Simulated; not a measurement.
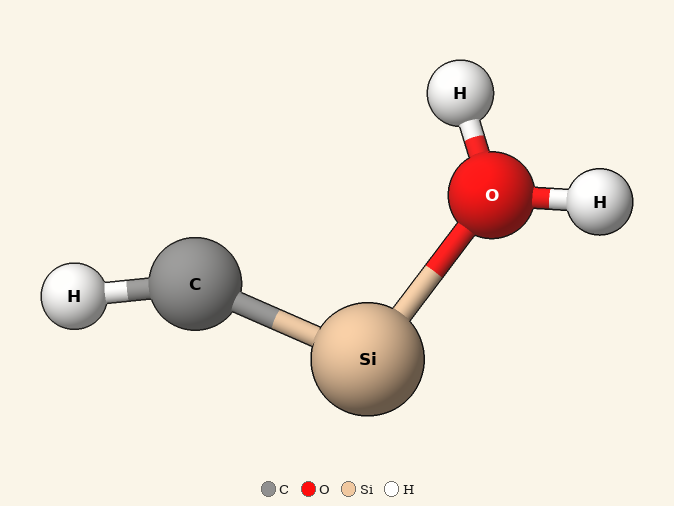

Charge +1, singlet. The computed structure is the end point of a PBE0-D4/def2-TZVP optimisation. No frequency run is at hand to confirm it as a minimum. Level of theory: RKS PBE0-D4/def2-TZVPP.

Question: Give the LUMO energy (Kohn–Sham orbital) at this level.

Answer: −9.88 eV.

Question: Estimate the HOMO energy (Kohn–Sham orbital).

Answer: −12.44 eV.

Timing: a run of the PBE0-D4/def2-TZVPP calculation behind this (6 atoms in its input) took 6 s of wall time on 2 threads of AMD EPYC. The host was shared, and the program was a development build.
